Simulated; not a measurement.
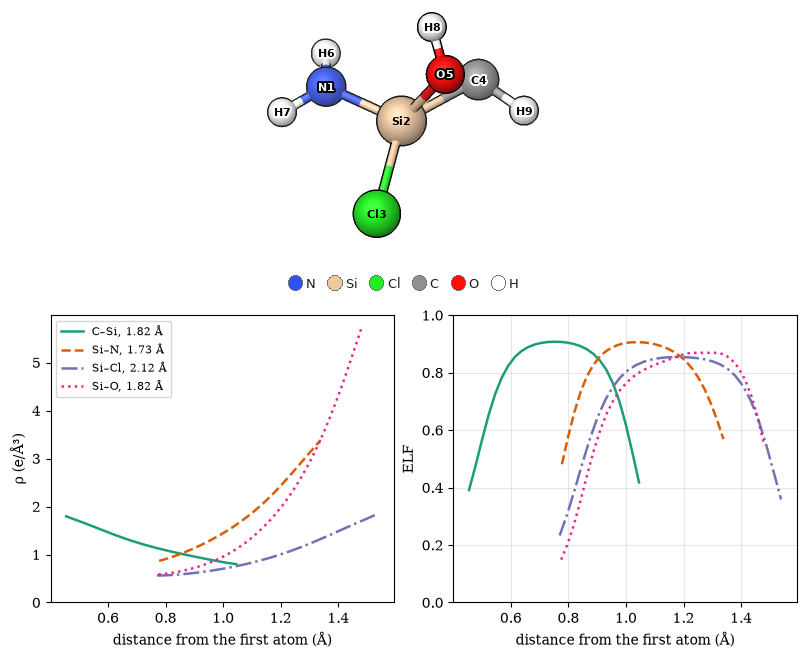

Figure 1: CH₄ClNOSi. Electron density and electron localisation function along straight lines between neighbouring atoms. The curves leave out the atomic cores. The structure is drawn too.

The calculation used an electronic-structure code, RKS BLYP/cc-pVDZ.

```tsv
atom	x (Å)	y (Å)	z (Å)
N	0.6138	0.8951	-1.2101
Si	0.1473	-0.4123	-0.1823
Cl	0.8086	-2.1772	-1.1587
C	-0.5331	-0.0108	1.4548
O	-1.6498	-0.6539	0.0006
H	0.7591	1.8230	-0.8022
H	1.1692	0.7416	-2.0538
H	-2.1411	0.1759	-0.1854
H	-0.6166	-0.9099	2.1129
```

What can be read from the curves?

C–Si (1.82 Å): ρ at the midpoint is about 0.95 e/Å³; the ELF peaks at about 0.90 between the atoms (a covalent bond).
Si–N (1.73 Å): the density is about 1 e/Å³ at the midpoint; the ELF peaks at about 0.90 between the atoms; a polar covalent bond.
Si–Cl (2.12 Å): ρ is about 0.78 e/Å³ halfway; the ELF peaks at about 0.85 between the atoms; a polar covalent bond.
Si–O (1.82 Å): the density is about 0.74 e/Å³ at the midpoint; the ELF peaks at about 0.85 between the atoms; a polar covalent bond.

Cost: the BLYP/cc-pVDZ relaxation behind this (9 atoms in its input) took 75 s on 2 threads of Arm Neoverse N1, with a peak memory of 0.18 GiB. Launch command: `dft run input.yaml --threads 2 --pin off --max-ram 3072MiB --backend cpu --events-out ev --progress --plain --runs-dir out`. The host was shared with other jobs. The program was a development build.
